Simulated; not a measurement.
# Quasiparticle gap of PtS2 (1T monolayer)

How far does one-shot GW move the PBE gap of PtS2 (1T monolayer)?

Method: PBE, then G0W0 on it, plane waves, PAW.

## (1) Starting point

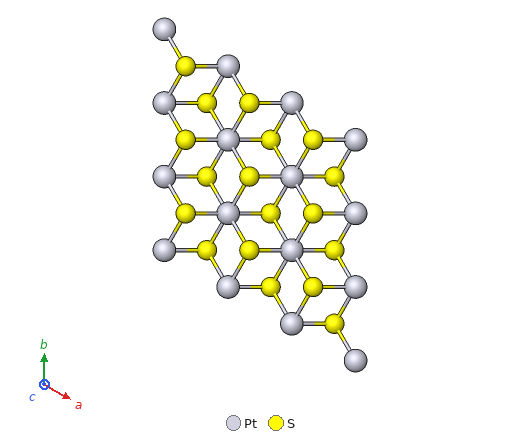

Start, viewed from above; platinum light grey, sulfur yellow. 3×3×1 cells are drawn. Some periodic images of atoms are drawn too.

The cell holds 3 atoms: 1 Pt and 2 S. Cell: a = 3.570 Å, b = 3.570 Å, c = 32.200 Å, α = 90.0°, β = 90.0°, γ = 120.0°. Vacuum lies along c.

The start is a generated structure, not a measured one. At the settings of the band run the largest force is still 0.06 eV/Å. Spin-orbit coupling is left out unless a step names it. The Coulomb interaction is cut off across the vacuum.

## (2) Relaxing the structure

Gaps follow bond lengths, so the structure is brought to rest first.

This step: DFT, PBE-D3(BJ), plane waves, PAW; PAW set soft_1.

input.yaml

```yaml
crystal:
  lattice:
    - [3.57, 0.0, 0.0]
    - [-1.785, 3.0917106915, 0.0]
    - [0.0, 0.0, 32.2]
  atoms:
    - { symbol: Pt, position: [0.0, 0.0, 0.5] }
    - { symbol: S, position: [0.3333333333, 0.6666666667, 0.5385093168] }
    - { symbol: S, position: [0.6666666667, 0.3333333333, 0.4614906832] }
  periodic: [true, true, false]
kpoints:
  mp_grid: { grid: [9, 9, 1] }
hamiltonian:
  xc: pbe
  dispersion: d3bj
  pseudopotentials: { kind: paw, paw: { folder: soft_1 } }
scf:
  occupations: { method: fermi_dirac, width: 0.02 }
relax:
  f_tol: 0.01
  max_steps: 100
  cell: {}
```

The run is started by

```sh
dft run input.yaml --threads 4 --pin off --max-ram 17510MiB --backend cpu --events-out ev --progress --plain --runs-dir out
```

Numbers of over 12 decimals in the logs are rounded to 6 here.

What it wrote:

```text
Engine: dft, aarch64-unknown-linux-gnu
Pseudopotentials: kind: paw
Pseudopotential: Pt, paw, valence charge 18, recommended cutoff 420 eV (normal), soft_1/Pt.paw
Pseudopotential: S, paw, valence charge 6, recommended cutoff 420 eV (normal), soft_1/S.paw
Functional definition: PBE
  parameter kappa = 0.804
  parameter beta = 0.066725
  exchange = pbe_x(kappa = kappa, mu = beta*pi^2/3)
  correlation = pbe_c(beta = beta)
Crystal: 3 atoms, lattice volume = 355.405 Å³
Basis set: ecut = 420 eV, 6821 PW (Γ), exchange–correlation on 48×48×432 points (8 copies of the dense FFT grid, shifted against one another)
Bands: 19, of which v1, the nominal top of the filled ones, is band 15 counted from 1 (14 counted from 0)
Symmetry: 12 space group operations
Space group: P-3m1 (ITA 164), of the structure as read, at distance tolerance 7.1e-5 Å
k-points: 12 of 81
Non-local potential: Pt, projectors of the file, l = 0: 3, l = 1: 2, l = 2: 2, l = 3: 1
Non-local potential: S, projectors of the file, l = 0: 2, l = 1: 2, l = 2: 1
PAW form: soft (Blöchl's): semilocal exchange-correlation on the pseudo side does not see the compensation charge
PAW one-centre angular grid: Pt, 590 points (default); XC on 64 Gauss nodes
PAW one-centre angular grid: S, 110 points (default); XC on 64 Gauss nodes
Initial density: superposition of atomic densities (neutral atoms: chi_scale 0, normalization atom)
Initial wavefunctions: pseudopotential atomic-orbital guess
Functional: x = pbe(κ = 0.804, μ = 0.219515), c = pbe(β = 0.066725)
SCF iter   1: F=—  HF=-14332.092521 eV  |F-HF|=—  |Δ(HF+E_count)|=         —  Δρ=4.05e-2  dr2=7.15e0  ethr=3.10e-3  ⟨swp⟩=16.7  Hψ=2345  notcnv=0
preconditioner: auto → Resta (q_TF=auto, 1.807 Å⁻¹)  ε∞=2.0  [insulator: Δε(μ)=1.756 eV  Ē_g=9.142 eV  σ=0.020 eV  W_gap=1.00  n_scr=18 (ndim 8)  ℏωp=9.2 eV  f_vac=0.800  D(μ)=0.00/eV (n_scr^D=0)  ε∞_Penn≈2.0  vacuum switching on, ρ_ref=6.1e-3 e/Å³]
SCF iter   2: F=—  HF=-14331.722612 eV  |F-HF|=—  |Δ(HF+E_count)|=   3.70e-1  Δρ=2.72e-2  dr2=4.93e0  ethr=3.10e-3  ⟨swp⟩=5.1  Hψ=836  notcnv=0
SCF iter   3: F=—  HF=-14330.764269 eV  |F-HF|=—  |Δ(HF+E_count)|=   9.58e-1  Δρ=9.03e-3  dr2=9.71e-2  ethr=3.10e-3  ⟨swp⟩=4.8  Hψ=750  notcnv=0
SCF iter   4: F=—  HF=-14330.758723 eV  |F-HF|=—  |Δ(HF+E_count)|=   5.55e-3  Δρ=1.10e-3  dr2=6.54e-3  ethr=3.24e-4  ⟨swp⟩=3.8  Hψ=579  notcnv=0
SCF iter   5: F=—  HF=-14330.757162 eV  |F-HF|=—  |Δ(HF+E_count)|=   1.56e-3  Δρ=2.41e-4  dr2=1.41e-4  ethr=2.18e-5  ⟨swp⟩=3.5  Hψ=562  notcnv=0
SCF iter   6: F=—  HF=-14330.757215 eV  |F-HF|=—  |Δ(HF+E_count)|=   5.34e-5  Δρ=6.78e-5  dr2=2.10e-5  ethr=4.72e-7  ⟨swp⟩=3.7  Hψ=566  notcnv=0
SCF iter   7: F=—  HF=-14330.757271 eV  |F-HF|=—  |Δ(HF+E_count)|=   5.53e-5  Δρ=1.63e-5  dr2=1.43e-6  ethr=7.01e-8  ⟨swp⟩=3.2  Hψ=464  notcnv=0
SCF iter   8: F=-14330.757271 eV  HF=-14330.757271 eV  |F-HF|=1.03e-8  |Δ(HF+E_count)|=   1.32e-7  Δρ=1.63e-6  dr2=1.31e-8  ethr=3.33e-10  ⟨swp⟩=6.8  Hψ=1486  notcnv=0
SCF 1 converged in 8 iterations: F = -14330.757271 eV  dr2 = 1.31e-8
  greatest PAW one-centre occupation: 1.000 electrons in one spin orbital (limit 2), on the Pt atom at site 0 (counted from 0), in its partial waves of l = 0
relax step   1: F+E_penalty+E_count = -14330.75727068 eV  Δ(F+E_penalty+E_count) = +0.000e0 eV  max|allowed force component| = 1.765e-1 eV/Å  Δτ_max = 0.0000 Å  P = -1.387 N/m  Ω = 355.405 Å³  fix = [c, alpha, beta]  reactions: c -0.000 N/m  (8 SCF iters, dr2 threshold 1.00e-7 eV, accepted)
[...]
relax step   2: F+E_penalty+E_count = -14330.76459296 eV  Δ(F+E_penalty+E_count) = -7.322e-3 eV  max|allowed force component| = 2.941e-2 eV/Å  Δτ_max = 0.0037 Å  P = -0.092 N/m  Ω = 350.870 Å³  energy of the carried Pulay correction = +1.934e-4 eV  fix = [c, alpha, beta]  reactions: c -0.000 N/m  (6 SCF iters, dr2 threshold 3.00e-7 eV, accepted)
[...]
relax step   3: F+E_penalty+E_count = -14330.76487843 eV  Δ(F+E_penalty+E_count) = -2.855e-4 eV  max|allowed force component| = 1.546e-2 eV/Å  Δτ_max = 0.0078 Å  P = +0.015 N/m  Ω = 349.371 Å³  energy of the carried Pulay correction = +2.579e-4 eV  fix = [c, alpha, beta]  reactions: c +0.000 N/m  (5 SCF iters, dr2 threshold 5.41e-8 eV, accepted)
[...]
relax step   4: F+E_penalty+E_count = -14330.76490287 eV  Δ(F+E_penalty+E_count) = -2.444e-5 eV  max|allowed force component| = 1.590e-4 eV/Å  Δτ_max = 0.0023 Å  P = +0.000 N/m  Ω = 349.749 Å³  energy of the carried Pulay correction = +2.416e-4 eV  fix = [c, alpha, beta]  reactions: c +0.000 N/m  (5 SCF iters, dr2 threshold 1.49e-8 eV, accepted)
[...]
relax step   5: F+E_penalty+E_count = -14330.76466778 eV  Δ(F+E_penalty+E_count) = +2.351e-4 eV  max|allowed force component| = 3.007e-4 eV/Å  Δτ_max = 0.0000 Å  P = +0.001 N/m  Ω = 349.749 Å³  fix = [c, alpha, beta]  reactions: c +0.000 N/m  stress off target by 1.02e-3 N/m on what of the cell is left free  SCF on the basis re-selected at this cell (its energy is not comparable with the rows above)  (7 SCF iters)
basis re-selected at this cell: Δ(F+E_penalty+E_count) = +2.351e-4 eV, ΔP = +0.001 N/m vs the last step (what re-selecting the basis moved, of the pressure what is left beyond the Pulay correction that the steps carried, after the strain that the cell walked since its last selection, with what the two solves' SCF thresholds leave and, on support functions, any second-order correction that the steps lacked; it is no m [...]
SCF converged after 7 iterations
Free energy (F): -14330.764668 eV
Harris-Foulkes:  -14330.764668 eV  (|F-HF|=7.46e-11)
Internal energy: -14330.764668 eV  (E = F + TS)
E sigma→0 (E₀):  -14330.764668 eV
Fermi energy:    -5.456834 eV
--- Per-component energies (eV) ---
  E_band       = -807.752649
  E_kinetic    = 805.346243
  E_local      = -54724.387683  (includes V_loc(G=0)·N_el)
  E_nonlocal   = 271.799587
  E_hartree    = 26805.769265
  E_xc         = -409.289402
  E_vxc        = -435.666914  (∫ρ·V_xc dr)
  E_paw        = -10700.379704  (= ΣΔE_a)
  E_vpaw       = -336.383580  (= ΣTr[D̂ρ^β])
  E_aug_tail   = 0.001105  (compensation charges beyond the density's cutoff)
  E_ewald      = 23621.203390
  E_disp       = -0.827469  (pairwise vdW)
  E_smearing   = -0.000000  (= −TS)
  E_closure    = 0.000000  (closes the sum)
  Σ components = -14330.764668   (vs F -14330.764668, Δ=0.00e0)
--- Forces (eV/Å), atoms counted from 1 ---
  atom   1  Pt     0.00000000     0.00000000     0.00000000
  atom   2  S     -0.00000000    -0.00000000     0.00030066
  atom   3  S      0.00000000     0.00000000    -0.00030066
  max |Σ_I F_I| component: 2.31e-18 eV/Å
--- 2D stress c σ (N/m, compression-positive) ---
        0.001025       0.000000       0.000000
       -0.000000       0.001025       0.000000
        0.000000       0.000000       0.000000
  P = ½ c Tr σ = 0.0010 N/m
--- Relaxed structure (4 steps of the walk, 4 accepted, 1 SCFs on fresh bases) ---
  F+E_penalty+E_count = -14330.76466778 eV   max|allowed force component| = 3.007e-4 eV/Å   (the final SCF, on the basis selected at the relaxed cell)
  cell:  # Å, volume = 349.7494 Å³
    - [3.541484, 0.0, 0]
    - [-1.770742, 3.067015, 0]
    - [0, 0, 32.2]
  atoms:
    - { symbol: Pt, position: [0, 0, 0.5] }
    - { symbol: S, position: [0.333333, 0.666667, 0.538565] }
    - { symbol: S, position: [0.666667, 0.333333, 0.461435] }
```

Run time: 6.3 s. Hardware: 4 threads of Arm Neoverse V1, shared host; peak memory 0.59 GiB; 23 s of CPU time.

Relaxation path:

| step | energy less that of the first step (eV) | largest force component (eV/Å) | volume (Å³) |
| --- | --- | --- | --- |
| 1 | 0.0000 | 0.1765 | 355.40 |
| 2 | -0.0073 | 0.0294 | 350.87 |
| 3 | -0.0076 | 0.0155 | 349.37 |
| 4 | -0.0076 | 0.0002 | 349.75 |
| 5* | -0.0074 | 0.0003 | 349.75 |

Relaxation steps marked * repeat the geometry before them on a plane-wave basis chosen anew for their cell, so energy and pressure can jump there.

The run keeps the 12 symmetry operations that it works with, so distortions that break them were not tested.

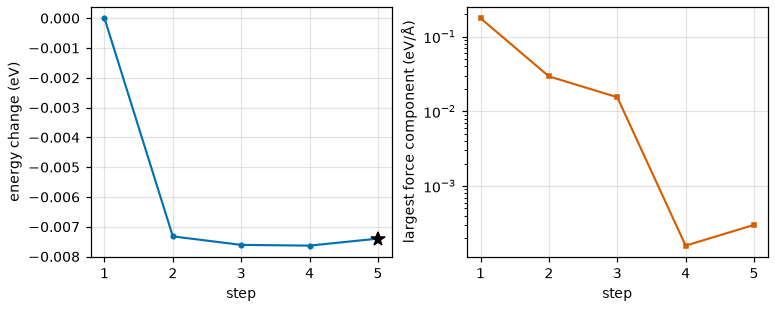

Energy and largest force along the relaxation. Stars mark steps on a basis chosen anew.

| cell as run | before | after | change |
| --- | --- | --- | --- |
| a (Å) | 3.570 | 3.541 | -0.8 % |
| b (Å) | 3.570 | 3.541 | -0.8 % |

Final coordinates:

```cif
data_structure
_symmetry_space_group_name_H-M 'P 1'
_symmetry_Int_Tables_number 1
_cell_length_a 3.5415
_cell_length_b 3.5415
_cell_length_c 32.2000
_cell_angle_alpha 90.000
_cell_angle_beta 90.000
_cell_angle_gamma 120.000
_cell_volume 349.75
loop_
_atom_site_label
_atom_site_type_symbol
_atom_site_fract_x
_atom_site_fract_y
_atom_site_fract_z
_atom_site_occupancy
Pt1 Pt 0.00000 0.00000 0.50000 1
S2 S 0.33333 0.66667 0.53857 1
S3 S 0.66667 0.33333 0.46143 1
```

## (3) Bands along the symmetry lines

The cheap functional maps the bands first; the places of the edges decide which points the dearer methods must see.

This step: DFT, PBE, plane waves, PAW; PAW set soft_1.

The cell differs from the one that the last finished run ended in (c 32.200 → 28.200 Å).

input.yaml

```yaml
crystal:
  lattice:
    - [3.5414836412, 0.0, 0.0]
    - [-1.7707418206, 3.0670148003, 0.0]
    - [0.0, 0.0, 28.2]
  atoms:
    - { symbol: Pt, position: [0.0, 0.0, 0.5] }
    - { symbol: S, position: [0.3333333333, 0.6666666667, 0.5440355586] }
    - { symbol: S, position: [0.6666666667, 0.3333333333, 0.4559644414] }
  periodic: [true, true, false]
kpoints:
  mp_grid: { grid: [6, 6, 1] }
  band_path:
    path:
      - [0, 0, 0]
      - [0.5, 0, 0]
      - [0.3333333333333, 0.3333333333333, 0]
      - [0, 0, 0]
    npoints: 10
hamiltonian:
  xc: pbe
  pseudopotentials: { kind: paw, paw: { folder: soft_1 } }
scf:
  occupations: { method: fermi_dirac, width: 0.02 }
  n_extra_bands: 5
output:
  eigenvalues: true
  forces: true
  stress: true
  write_density: true
  write_potential: true
  elf: true
  volumetric_format: npy
```

What it wrote:

```text
[...]
Crystal: 3 atoms, lattice volume = 306.302 Å³
Basis set: ecut = 420 eV, 5945 PW (Γ), exchange–correlation on 48×48×384 points (8 copies of the dense FFT grid, shifted against one another)
Bands: 20, of which v1, the nominal top of the filled ones, is band 15 counted from 1 (14 counted from 0)
Symmetry: 12 space group operations
[...]
k-points: 7 of 36
[...]
SCF iter   1: F=—  HF=-14331.268263 eV  |F-HF|=—  |Δ(HF+E_count)|=         —  Δρ=4.35e-2  dr2=7.10e0  ethr=3.10e-3  ⟨swp⟩=16.9  Hψ=1433  notcnv=0
[...]
SCF iter   9: F=-14329.938180 eV  HF=-14329.938180 eV  |F-HF|=1.15e-8  |Δ(HF+E_count)|=   7.86e-8  Δρ=3.87e-6  dr2=2.55e-8  ethr=3.33e-10  ⟨swp⟩=29.1  Hψ=1710  notcnv=0
SCF 1 converged in 9 iterations: F = -14329.938180 eV  dr2 = 2.55e-8
[...]
NSCF: frozen V_eff on 31 k-points
WARN: The input density's exchange-correlation potential varies sharply where the density is thin. Do not read a vacuum level from v_tot or v_xc, or from such a field of the output density. On a cell that repeats whose density bears no net charge and no dipole along the vacuum's axis use v_es (v_loc + v_h of the components); under efield.dipole_correction with no amplitude use v_es + v_field, which holds any external [...]
SCF converged after 9 iterations
Free energy (F): -14329.938180 eV
[...]
Internal energy: -14329.938180 eV  (E = F + TS)
E sigma→0 (E₀):  -14329.938180 eV
Fermi energy:    -5.318531 eV
[...]
--- Forces (eV/Å), atoms counted from 1 ---
  atom   1  Pt    -0.00000000     0.00000000     0.00000000
  atom   2  S     -0.00000000    -0.00000000     0.06354869
  atom   3  S      0.00000000     0.00000000    -0.06354869
  max |Σ_I F_I| component: 2.31e-18 eV/Å
--- 2D stress c σ (N/m, compression-positive) ---
        1.287543      -0.000000       0.000000
       -0.000000       1.287543       0.000000
        0.000000       0.000000       0.000000
  P = ½ c Tr σ = 1.2875 N/m
--- Band table (eV; the first three rows and the last of 7) ---
  k-point 0: bands = [... 11 lower, -7.1739, -7.0594, -6.5916, -6.5916, -3.1068, -3.1068, -0.9169 (-0.9173°), -0.5583, ... 1 higher]
  k-point 1: bands = [... 11 lower, -8.0826, -6.6556, -6.5235, -6.3693, -4.2810, -3.4442, -0.2284 (-0.2297°), -0.0346, ... 1 higher]
  k-point 2: bands = [... 11 lower, -8.4692, -7.5312, -7.1642, -6.7911, -4.1526, -3.4846, -0.6172, 1.0063, ... 1 higher]
  k-point 6: bands = [... 11 lower, -8.8132, -8.6501, -7.0467, -7.0467, -4.1752, -4.1752, 0.5212, 2.6074, ... 1 higher]
  ° read free of the cell's end (the report's vacuum.weakly_bound_levels)
```

Elapsed: 2.3 s, on 4 threads; peak memory 0.52 GiB; 8.3 s of CPU time.

Numbers from this step:

* filled bands: 15
* gap: 1.819 eV
* valence top at: k = (0.150, 0.000, 0.000)
* conduction bottom at: k = (0.250, 0.000, 0.000)
* least direct gap: 1.939 eV
* cell height: 28.20 Å
* thickness between outer atoms: 2.484 Å
* ionisation potential (top face): 6.360 eV
* electron affinity (top face): 4.542 eV

The gap is indirect, with the least direct gap 0.12 eV higher.

Electronic bands along the path, in eV, zero at the top of the highest nominally filled band:

| point | band 12 | band 13 | band 14 | band 15 | band 16 | band 17 | band 18 | band 19 |
| --- | --- | --- | --- | --- | --- | --- | --- | --- |
| Γ | -0.81 | -0.70 | -0.23 | -0.23 | 3.25 | 3.25 | 5.44 | 5.80 |
| M | -2.11 | -1.96 | -1.67 | -1.42 | 2.89 | 3.03 | 5.53 | 6.75 |
| K | -2.45 | -2.29 | -0.69 | -0.69 | 2.19 | 2.19 | 6.88 | 8.97 |
| Γ | -0.81 | -0.70 | -0.23 | -0.23 | 3.25 | 3.25 | 5.44 | 5.80 |

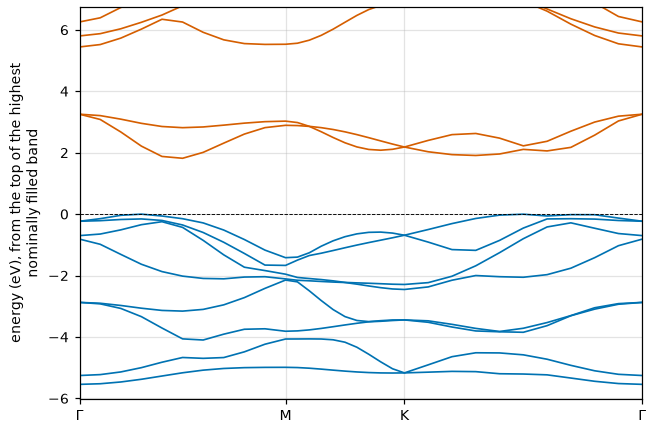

Electronic bands along the path; lines of filled and empty bands in two colours.

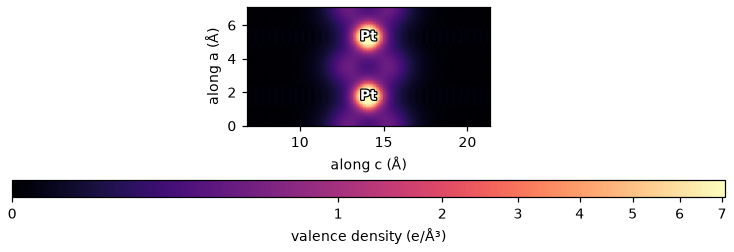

Valence density in the ca plane at fractional y = 0.000, with atoms of Pt within 0.2 Å of it. It is the smooth field of the valence electrons, not physical close to the nuclei. The map starts off the cell's origin, so that atoms lie inside it. The colour scale is stretched toward low values. The far vacuum is left out of the map.

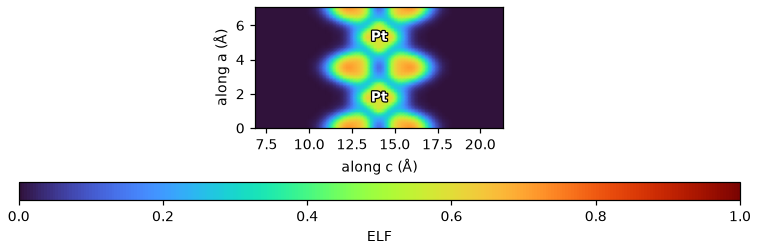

ELF in the ca plane at fractional y = 0.000, with atoms of Pt within 0.2 Å of it. It is the smooth field of the valence electrons, not physical close to the nuclei. The map starts off the cell's origin, so that atoms lie inside it. The far vacuum is left out of the map.

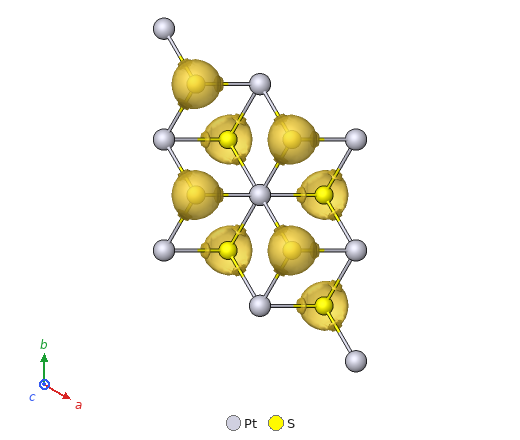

Surface of ELF = 0.85. 2×2×1 cells are drawn.

[end of part 1 of 2]

[Paths, hosts, dates, memory and timing lines, banners, echoed tables and standing remarks are left out of the program output.]

[Logs are printed without paths, hosts, clocks, repeated set-up lines and the standing remarks that a program may print on its own settings, such as how far it seeks lower states.]

[Runs of the session that timed out or met a known fault of the program may be left out.]

[Cells called generated may have been cut or substituted from an entry of the Crystallography Open Database or the Materials Project.]

[Hosts, paths, dates, database ids (printed as entryN), source tags and the programs' standing remarks are cut or masked in the printed files.]
